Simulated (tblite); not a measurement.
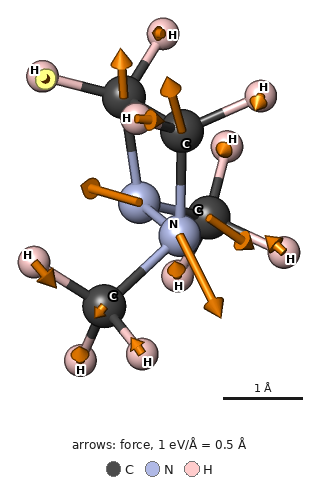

Starting geometry of C₄H₁₀N₂ with the computed forces as orange arrows. The picture is a ball-and-stick view, seen from a free direction.

Theory: GFN2-xTB geometry optimisation, gas phase (tblite 0.8.0). 

Question: What follows when this structure is relaxed?

Answer: It isn't relaxed: the largest force vector, on an N atom, is 2.66 eV/Å. The final displacements have little in common with the starting forces (cosine between the two patterns 0.12). The atom that moves furthest after the best rigid fit is an H atom (1.00 Å). Largest moves by element: H 1.00 Å, C 0.41 Å, N 0.20 Å. Among the contacts that change: N–N 1.401 → 1.473 Å, C–N 1.432 → 1.469 Å, C–H 1.124 → 1.095 Å, C–H 1.106 → 1.089 Å. Among the angles between lasting bonds that change: C–C–H 108.6° → 117.3°, N–C–H 115.5° → 108.1°, C–C–H 111.2° → 117.4°. Among other motions, torsion angles change about C–N by about 50°, C–N by about 25°, C–N by about 25°. Over 87 geometry steps the energy falls by 12.8 kcal/mol.
